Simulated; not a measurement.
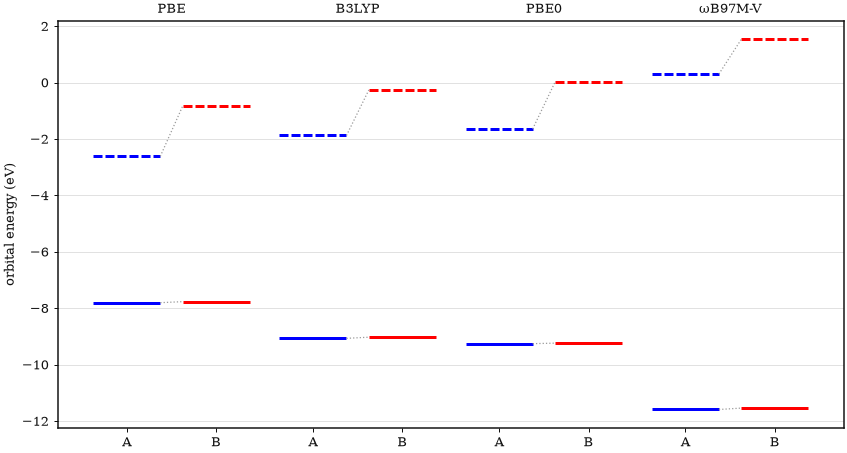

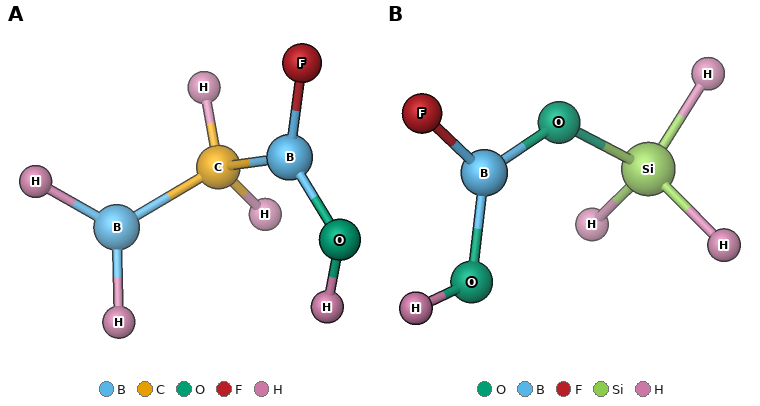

One change: A, CH₅B₂FO (SMILES BCB(O)F), becomes B, BSiH₄O₂F (SMILES OB(F)O[SiH3]). CH₄B (bound through C) on B is replaced by SiH₃O (bound through O). HOMO (solid) and LUMO (dashed) computed in def2-TZVPP at PBE0-D4/def2-TZVP geometries, both minima by their frequencies, gas phase. Empty levels above zero depend strongly on the basis.

### What does the change do to HOMO and LUMO?

PBE: the HOMO rises by 0.04 eV, the LUMO rises by 1.78 eV, and the separation goes from 5.19 to 6.93 eV. B3LYP: the HOMO rises by 0.04 eV, the LUMO rises by 1.61 eV, and the separation goes from 7.19 to 8.77 eV. PBE0: the HOMO rises by 0.02 eV, the LUMO rises by 1.66 eV, and the separation goes from 7.61 to 9.25 eV. ωB97M-V: the HOMO rises by 0.05 eV, the LUMO rises by 1.23 eV, and the separation goes from 11.89 to 13.07 eV.

### Do the functionals agree on the effect?

They agree on the direction for both levels; the HOMO shift lies between 0.02 and 0.05 eV and the LUMO shift between 1.23 and 1.78 eV, while the separations themselves differ by up to 6.7 eV between functionals.

Note: one conformer of each flexible molecule.
